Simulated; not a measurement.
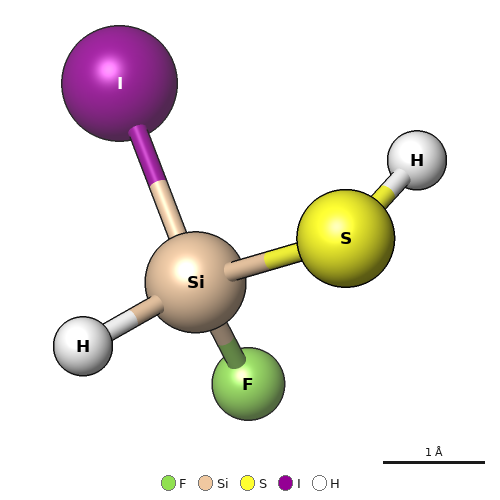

Starting geometry of the run.

The calculation was set up as follows.

```yaml
crystal:
  periodic: [false, false, false]
  atoms:
    - {symbol: F, position_ang: [-0.102952, -1.620806, 0.774884]}
    - {symbol: Si, position_ang: [0.336611, -0.388646, -0.131160]}
    - {symbol: S, position_ang: [-1.331648, 0.618550, -0.938795]}
    - {symbol: I, position_ang: [1.688770, 1.046205, 1.279985]}
    - {symbol: H, position_ang: [1.130447, -0.901662, -1.262426]}
    - {symbol: H, position_ang: [-1.679128, 1.182359, 0.231311]}
basis:
  gaussian: {orbitals: def2-SVP}
hamiltonian: {xc: {name: r2SCAN}, dispersion: d3bj}
md: {timestep: 1 fs, n_steps: 50, ensemble: nvt_langevin, temperature: 1000, initial_velocities: maxwell_boltzmann, friction: 0.01, seed: 388}
```

It was started with:

```sh
dft run in.yaml --threads 2 --pin off --events-out ev --progress --plain --max-ram 4352MiB
```

What the program printed (its end):

```
mean field -29558.72761522 eV, -1086.2632042340 hartree, gradient 6.2e-6 eV, S^2 0.000000; 1 other end points of the search recorded, 0 dependent functions left out
the calculation of the forces begins
reference -29558.72762301 eV, -1086.2632045203 hartree; 33, 33 occupied and 53, 53 virtual orbitals, 981 factors
md step    50: t =    50.00 fs  T =   641.4 K  F+E_penalty+E_count = -29558.77767194 eV  E_kin = 0.497454 eV  (27 SCF iters, 3 dispersion substeps)
Total energy: -29558.77767973 eV, -1086.2650440710 hartree
Atom 0 at    -0.426992    -1.624305     0.771171 Å, force    -0.879031    -0.346769     1.361901 eV/Å
Atom 1 at     0.351239    -0.458029     0.015576 Å, force     1.375818    -1.284138    -0.339608 eV/Å
Atom 2 at    -0.837652     0.831408    -0.984281 Å, force    -1.011038     0.759348    -2.667671 eV/Å
Atom 3 at     1.716637     1.035516     1.288283 Å, force     0.694618     0.034918     0.894687 eV/Å
Atom 4 at     1.062542    -1.368116    -0.885358 Å, force     0.680928     0.382768    -0.513819 eV/Å
Atom 5 at    -1.549758     1.068796     0.077444 Å, force    -0.861295     0.453872     1.264510 eV/Å
Dipole moment:    -0.080054     0.149108     0.003480 e Å
```

Self-consistency was reached.

The calculation behind this (6 atoms in its input) needed 2.1 min on 2 threads of Arm Neoverse V2. The host was shared with other jobs. The program was a development build.
